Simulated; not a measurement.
# States layer by layer in S/Ag(111)

The density of states of S/Ag(111), projected onto the atoms of each layer (PBE, 6 × 6 k-points in the plane). Symbols along the top name the layers, the dashed line is the Fermi level. The brightest or darkest 1 % of values share one colour.

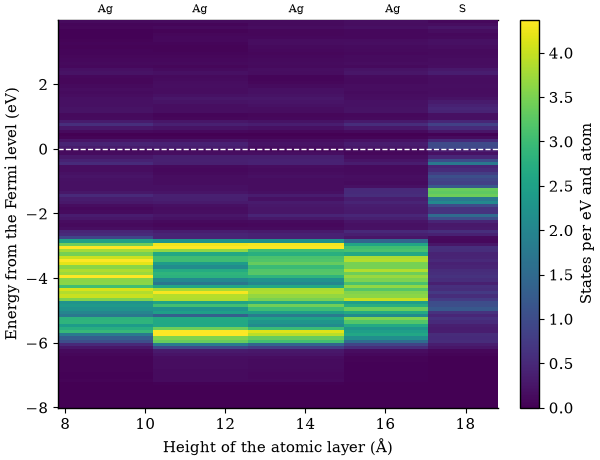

The filled S states in this window gather around −1.4 eV: 47 % of them lie within 0.75 eV of it. Within 1 eV of the Fermi level the S layer at 17.9 Å (one atom a cell, where full layers have four) has the most states, 0.62 per eV and atom, and the Ag layers at 13.8 and 16.2 Å the fewest, 0.19. There is one S atom to 29.0 Å² of surface. S sits on the upper face alone, in fcc hollows; whether it would rather sit elsewhere isn't told here. The lower face is bare.

Values given without a source come from calculations.

Run time: 67 s on 4 threads of Intel Xeon 6975P-C (Granite Rapids), shared host (relaxation of atoms and DOS, PBE, Ag16S, 17 atoms, k-mesh 6×6×1, cutoff 420 eV).
